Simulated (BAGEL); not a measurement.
# C2H2F2O (SMILES O=CC(F)F): HF/6-31G(d) (density fitting with qzvpp-jkfit, spherical functions)

What is the vertical ionisation energy of C2H2F2O at HF/6-31G* (density fitting with qzvpp-jkfit, spherical functions)? 

Program for the calculation: BAGEL 1.2.2.

2 further runs of the same task are left out: 2 set aside as unsound or not needed. Runs told in other sessions of the task aren't counted.

### Step 1. The molecule

The species is C2H2F2O (7 atoms), meant as a singlet with charge 0. SMILES: `O=CC(F)F`. The shape is that of a GFN2-xTB optimisation. This is one conformer, not always the lowest.

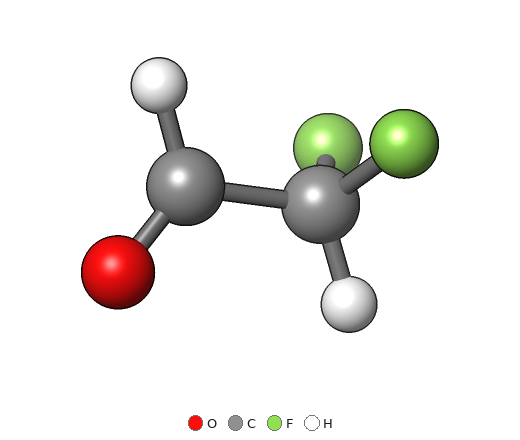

The structure, seen from a chosen angle (oxygen red, carbon grey, fluorine green, hydrogen white).

### Step 2. The energy at HF/6-31G(d) (density fitting with qzvpp-jkfit, spherical functions)

File input.json:

```json
{ "bagel" : [

{
  "title" : "molecule",
  "basis" : "6-31gs.json",
  "df_basis" : "qzvpp-jkfit",
  "angstrom" : true,
  "geometry" : [
    { "atom" : "O", "xyz" : [      -1.298000,       1.002240,       0.935460 ] },
    { "atom" : "C", "xyz" : [      -0.279560,       0.409670,       0.769870 ] },
    { "atom" : "C", "xyz" : [       0.114540,      -0.251320,      -0.562250 ] },
    { "atom" : "F", "xyz" : [       0.316750,      -1.572770,      -0.356070 ] },
    { "atom" : "F", "xyz" : [       1.293430,       0.263870,      -0.979390 ] },
    { "atom" : "H", "xyz" : [       0.487740,       0.270980,       1.549300 ] },
    { "atom" : "H", "xyz" : [      -0.634900,      -0.122670,      -1.356910 ] }
  ]
},

{
  "title" : "hf"
},

{
  "title" : "print",
  "file" : "orbitals.molden",
  "orbitals" : true
}

]}
```

The basis set 6-31G* is read from a file made from the Basis Set Exchange's data (not shown).

Run with:

```bash
$ BAGEL_NUM_THREADS=1 BAGEL input.json > input.out
```

Log:

```text
* using 1 threads per process

  ===============================================================
  ===============================================================

  *** Geometry ***

  { "atom" : "O", "xyz" : [     -2.452865,      1.893959,      1.767763 ] },
  { "atom" : "C", "xyz" : [     -0.528292,      0.774164,      1.454843 ] },
  { "atom" : "C", "xyz" : [      0.216449,     -0.474926,     -1.062499 ] },
  { "atom" : "F", "xyz" : [      0.598571,     -2.972105,     -0.672875 ] },
  { "atom" : "F", "xyz" : [      2.444228,      0.498642,     -1.850779 ] },
  { "atom" : "H", "xyz" : [      0.921695,      0.512078,      2.927753 ] },
  { "atom" : "H", "xyz" : [     -1.199787,     -0.231813,     -2.564188 ] },

  Number of auxiliary basis functions:      417

  Since a DF basis is specified, we compute 2- and 3-index integrals:
    o Being stored without compression. Storage requirement is 0.018 GB

  Number of basis functions:       74
  Number of electrons      :       40

    * METHOD: MOLECULE                             0.15

  *** RHF ***

  === Nuclear Repulsion ===
   174.4159773395

      * DIIS with orbital gradients will be used.

  === RHF iteration (6-31gs.json) ===
      0       -350.31656114          0.02799606           0.05
      1       -350.45601403          0.02200706           0.05
      2       -350.60856650          0.00212218           0.04
      3       -350.61082584          0.00108338           0.05
      4       -350.61136580          0.00027054           0.04
      5       -350.61145445          0.00010902           0.04
      6       -350.61146714          0.00003558           0.05
      7       -350.61146840          0.00000782           0.04
      8       -350.61146844          0.00000213           0.04
      9       -350.61146845          0.00000120           0.05
     10       -350.61146845          0.00000026           0.04
     11       -350.61146845          0.00000007           0.05
     12       -350.61146845          0.00000004           0.05
     13       -350.61146845          0.00000002           0.04
     14       -350.61146845          0.00000001           0.05
    * SCF iteration converged.

    * Permanent dipole moment:
           (   -0.181783,     0.109662,     0.052182) a.u.

    * METHOD: HF                                   0.78

    * METHOD: PRINT                                0.01

  ===============================================================
```

Wall time 1.1 s (1 thread of Arm Neoverse V2, shared host).

### Step 3. The doublet cation

File hf.json:

```json
{ "bagel": [

{
  "title": "molecule",
  "basis": "6-31gs.json",
  "df_basis": "qzvpp-jkfit",
  "angstrom": true,
  "geometry": [
    { "atom": "O", "xyz": [   -1.298000,    1.002240,    0.935460 ] },
    { "atom": "C", "xyz": [   -0.279560,    0.409670,    0.769870 ] },
    { "atom": "C", "xyz": [    0.114540,   -0.251320,   -0.562250 ] },
    { "atom": "F", "xyz": [    0.316750,   -1.572770,   -0.356070 ] },
    { "atom": "F", "xyz": [    1.293430,    0.263870,   -0.979390 ] },
    { "atom": "H", "xyz": [    0.487740,    0.270980,    1.549300 ] },
    { "atom": "H", "xyz": [   -0.634900,   -0.122670,   -1.356910 ] }
  ]
},
{ "title": "uhf", "charge": 1, "nopen": 1 },
{ "title": "print", "file": "orbitals.molden", "orbitals": true }

]}
```

The basis set 6-31G* is read from a file made from the Basis Set Exchange's data (not shown).

Run with:

```bash
$ BAGEL_NUM_THREADS=1 BAGEL hf.json > hf.out
```

Log:

```text
* using 1 threads per process

  ===============================================================
  ===============================================================

  *** Geometry ***

  { "atom" : "O", "xyz" : [     -2.452865,      1.893959,      1.767763 ] },
  { "atom" : "C", "xyz" : [     -0.528292,      0.774164,      1.454843 ] },
  { "atom" : "C", "xyz" : [      0.216449,     -0.474926,     -1.062499 ] },
  { "atom" : "F", "xyz" : [      0.598571,     -2.972105,     -0.672875 ] },
  { "atom" : "F", "xyz" : [      2.444228,      0.498642,     -1.850779 ] },
  { "atom" : "H", "xyz" : [      0.921695,      0.512078,      2.927753 ] },
  { "atom" : "H", "xyz" : [     -1.199787,     -0.231813,     -2.564188 ] },

  Number of auxiliary basis functions:      417

  Since a DF basis is specified, we compute 2- and 3-index integrals:
    o Being stored without compression. Storage requirement is 0.018 GB

  Number of basis functions:       74
  Number of electrons      :       40

    * METHOD: MOLECULE                             0.16

  *** Open-shell HF ***

  === Nuclear Repulsion ===
   174.4159773395

      * DIIS with orbital gradients will be used.

  === UHF iteration (6-31gs.json) ===
      0       -349.82025681          0.06311897           0.09
      1       -349.92531633          0.06027777           0.08
      2       -349.99178390          0.05084702           0.09
      3       -350.21565057          0.00540788           0.09
      4       -350.22484930          0.00346523           0.09
      5       -350.23420382          0.00274958           0.09
      6       -350.24253207          0.00102565           0.09
      7       -350.24302664          0.00041650           0.09
      8       -350.24320914          0.00011220           0.09
      9       -350.24323798          0.00006278           0.08
     10       -350.24325872          0.00003885           0.09
     11       -350.24327122          0.00002329           0.10
     12       -350.24327807          0.00001087           0.08
     13       -350.24327962          0.00000432           0.09
     14       -350.24327999          0.00000320           0.09
     15       -350.24328027          0.00000187           0.08
     16       -350.24328038          0.00000139           0.09
     17       -350.24328046          0.00000097           0.09
     18       -350.24328049          0.00000046           0.08
     19       -350.24328049          0.00000029           0.09
     20       -350.24328049          0.00000012           0.09
     21       -350.24328049          0.00000008           0.08
     22       -350.24328049          0.00000004           0.09
     23       -350.24328049          0.00000003           0.09
     24       -350.24328049          0.00000002           0.09
     25       -350.24328049          0.00000001           0.09
    * SCF iteration converged.

    * S^2 (UHF) is 0.7866

    * Permanent dipole moment:
           (    0.963751,    -0.953116,    -1.290640) a.u.

    * METHOD: UHF                                  2.41

    * METHOD: PRINT                                0.01

  ===============================================================
```

Run time: 2.7 s. Hardware: 1 thread of Arm Neoverse V2, shared host.

### Step 4. Outcome

At HF/6-31G* (density fitting with qzvpp-jkfit, spherical functions):

| quantity | value |
| --- | --- |
| singlet C2H2F2O: total energy | -350.61147 Eh |
| singlet C2H2F2O: dipole moment | 0.56 D |
| singlet C2H2F2O: HOMO energy | -12.38 eV |
| singlet C2H2F2O: LUMO energy | 3.09 eV |
| singlet C2H2F2O: HOMO–LUMO gap | 15.47 eV |
| doublet cation: total energy | -350.24328 Eh |
| doublet cation: ⟨S²⟩ | 0.787 |
| vertical ionisation energy (to the doublet cation) | 10.019 eV |

In words: Removing an electron at fixed nuclei costs 10.02 eV (967 kJ/mol). The negative HOMO energy of the first species, 12.38 eV, lies 2.36 eV above that difference.
